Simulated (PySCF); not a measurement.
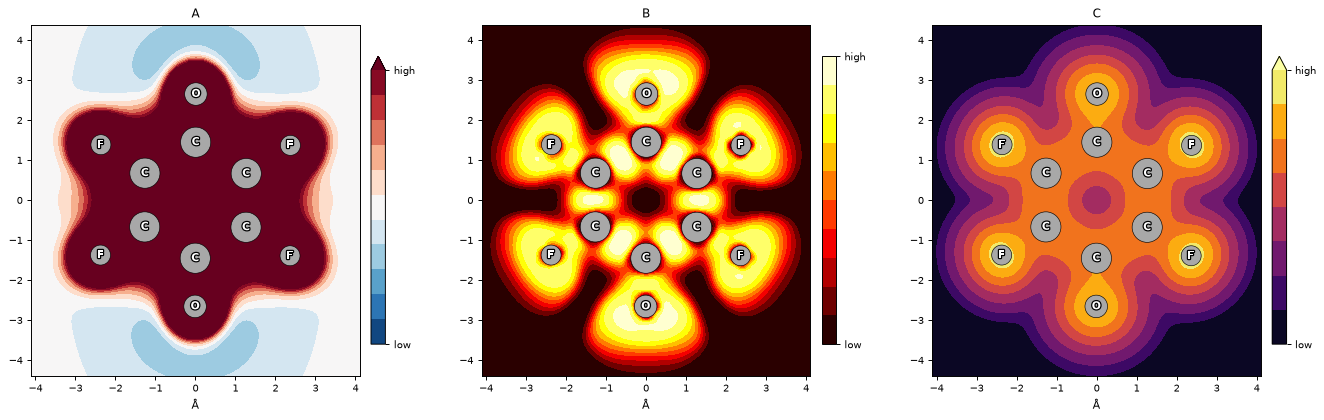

C6F4O2 (p-fluoranil): 3 fields on the molecular plane, with unlabelled colour scales. Grey discs cover the atomic cores.

Geometry: PBE0-D3(BJ)/def2-SVP.

The calculation used DFT single point, gas phase, functional wB97X (PySCF 2.14.0, density-fitted response routines).

Q: Which field does each panel show? The fields are: electron density, electron localisation function and electrostatic potential.

A: Panel A: electrostatic potential (strongly positive close to the atoms, with negative regions outside electron-rich atoms). Panel B: electron localisation function. Panel C: electron density. From the grid: C–O (1.21 Å): ρ is about 3.3 e/Å³ halfway; the ELF peaks at about 0.90 between the atoms (a multiple bond). C–F (1.31 Å): ρ is about 2.5 e/Å³ halfway; the ELF peaks at about 0.85 between the atoms: a polar covalent bond.

The PySCF run behind this (12 atoms in its input) took 19 s (wall time) on one thread of Arm Neoverse V2, with a peak memory of 1 GiB. The host was shared with other jobs.
